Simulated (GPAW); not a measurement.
# Across a slab of SnS

SnS in the cubic space group Fm3̄m; a = 5.782 Å. An unrelaxed 11.6 Å thick slab with its faces normal to [001] was run with PBE in GPAW. The curves are averages over planes parallel to the faces: above, the electron density less that of free spherical atoms; below, what this does to the electrostatic potential. Grey lines mark the atomic planes; the vacuum lies on both sides.

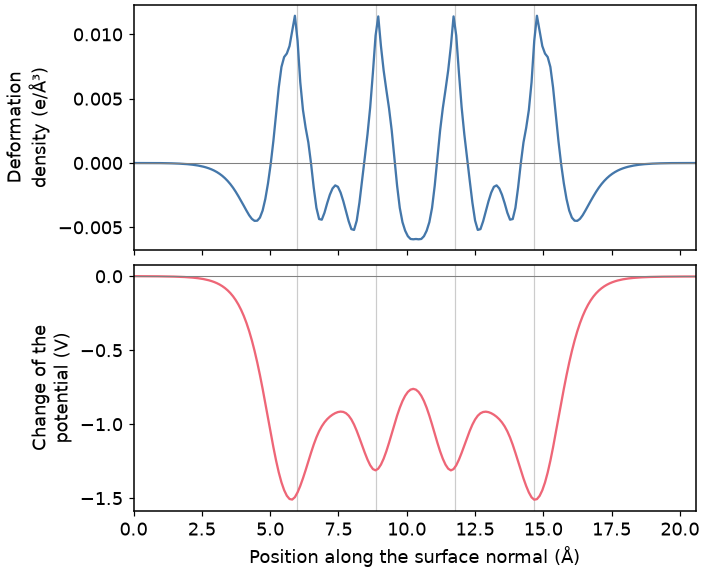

Averaged over the slab the potential changes by −1.15 V. Superposed free atoms alone have a mean inner potential of 15.91 V, so the slab comes to 14.76 V. The inner potential measures how far the electron clouds reach out, and bonding draws them in. The run says nothing on whether this crystal structure is the stable one.

Unless a measurement is named, the values are calculated.

Measured cost of the runs behind these results (GPAW, PBE, SnS, cutoff 450 eV), all on 4 MPI ranks of Intel Xeon Platinum 8375C at 2.90GHz (Ice Lake), shared host:

| run | atoms | k-mesh | wall time |
| --- | --- | --- | --- |
| SCF and density | 2 | 6×6×6 | 5.7 s |
| slab of the crystal | – | 3×3×1 | 39 s |
